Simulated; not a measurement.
# BeH2 (beryllium dihydride): PBE0/3-21G

What is the electronic atomisation energy of BeH2 (beryllium dihydride) at PBE0/3-21G? 

Program for the calculation: unnamed code.

62 further runs of the same task are left out: 62 set aside as unsound or not needed.

## (1) The molecule

BeH2 has 3 atoms, charge 0, and is taken as a singlet. SMILES: `[BeH2]`. Geometry: a GFN2-xTB relaxation, a rough one for these elements and not checked as a minimum.

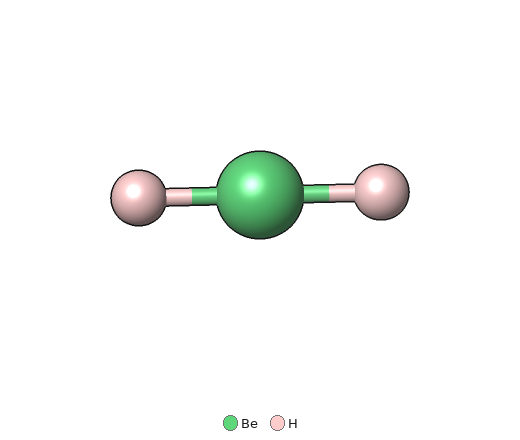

The structure, seen from a chosen angle (beryllium green, hydrogen pink).

## (2) A single-point energy at PBE0/3-21G

File in.yaml:

```yaml
crystal:
  periodic: [false, false, false]
  atoms:
    - symbol: Be
      position_ang: [0.000610, -0.000320, 0.000290]
    - symbol: H
      position_ang: [0.710620, 0.942160, 0.493580]
    - symbol: H
      position_ang: [-0.711220, -0.941840, -0.493870]
basis:
  gaussian:
    orbitals: 3-21G.json
accuracy: high
hamiltonian:
  xc: {name: PBE0}
```

The basis set 3-21G is read from a file made from the Basis Set Exchange's data (not shown).

On the command line:

```
$ dft run in.yaml --threads 1 --pin off --max-ram 2610MiB --events-out events.jsonl --progress --plain --runs-dir runs
```

Standard output:

```text
Warning: RAYON_NUM_THREADS=1 ignored (pool sized by the plan → 1); use --threads N
Functional definition: PBE0
  name "PBE0"
  parameter a = 0.25
  parameter kappa = 0.804
  parameter beta = 0.06672455060314922
  exchange = (1 - a)*pbe_x(kappa = kappa, mu = beta*pi^2/3) + a*exact_x
  correlation = pbe_c(beta = beta)
242 factors; integrals over basis functions are off by at most 4.2e-9 eV
mean field evaluation 1: about -429.0351 eV, gradient 6.9e0 eV
mean field evaluation 2: about -429.2058 eV, gradient 1.4e0 eV
mean field evaluation 4: about -429.2063 eV, gradient 9.6e-2 eV
mean field evaluation 8: about -429.2063 eV, gradient 2.7e-5 eV
mean field -429.20630792 eV, -15.7730408895 hartree, gradient 3.3e-9 eV, S^2 0.000000; 0 other end points of the search recorded, 0 dependent functions left out
reference -429.20631002 eV, -15.7730409666 hartree; 3, 3 occupied and 10, 10 virtual orbitals, 242 factors
Total energy: -429.20631002 eV, -15.7730409666 hartree
```

Run time: 0.34 s. Hardware: 1 thread of Arm Neoverse V1, shared host.

## (3) The Be atom at the same level

File input.yaml:

```yaml
crystal:
  periodic: [false, false, false]
  atoms:
    - {symbol: Be, position_ang: [0.000000, 0.000000, 0.000000]}
basis:
  gaussian: {orbitals: 3-21G.json}
hamiltonian: {xc: pbe0}
accuracy: high
```

The basis set 3-21G is read from a file made from the Basis Set Exchange's data (not shown).

On the command line:

```
$ dft run input.yaml --threads 1 --pin off --max-ram 2610MiB --events-out events.jsonl --progress --plain --runs-dir runs
```

Standard output (excerpt; [...] marks lines left out):

```text
Warning: RAYON_NUM_THREADS=1 ignored (pool sized by the plan → 1); use --threads N
[... 7 set-up lines as earlier in the session ...]
42 factors; integrals over basis functions are off by at most 2.4e-8 eV
mean field evaluation 1: about -395.8788 eV, gradient 6.5e-2 eV
mean field evaluation 2: about -395.8782 eV, gradient 6.3e-2 eV
mean field evaluation 4: about -395.8782 eV, gradient 3.3e-4 eV
mean field evaluation 8: about -395.8782 eV, gradient 1.7e-10 eV
mean field -395.87817993 eV, -14.5482547764 hartree, gradient 3.3e-8 eV, S^2 0.000000; 0 other end points of the search recorded, 0 dependent functions left out
reference -395.87818115 eV, -14.5482548212 hartree; 2, 2 occupied and 7, 7 virtual orbitals, 42 factors
Total energy: -395.87818115 eV, -14.5482548212 hartree
```

Wall time 0.16 s (1 thread of Arm Neoverse V1, shared host).

## (4) The H atom, same level

File run.yaml:

```yaml
crystal:
  periodic: [false, false, false]
  atoms:
    - symbol: H
      position_ang: [0.000000, 0.000000, 0.000000]
basis:
  gaussian: {orbitals: 3-21G.json}
magnetization: {spin_polarized: true, initial_magnetization: 1}
hamiltonian: {xc: {name: PBE0}}
accuracy: high
```

The basis set 3-21G is read from a file made from the Basis Set Exchange's data (not shown).

Run the same way, it converges to -0.49640 Eh (log not shown).

## (5) Results

Level: PBE0/3-21G.

| quantity | value |
| --- | --- |
| molecule: total energy | -15.77304 Eh |
| Be atom: total energy | -14.54825 Eh |
| H atom: total energy | -0.49640 Eh |
| H atom: ⟨S²⟩ | 0.750 |
| electronic atomisation energy | 6.313 eV |

What this shows: Taking the molecule apart into free atoms costs 6.31 eV (609 kJ/mol), before zero-point energy and without spin-orbit coupling. The basis has no polarisation functions, which makes bonds too weak.
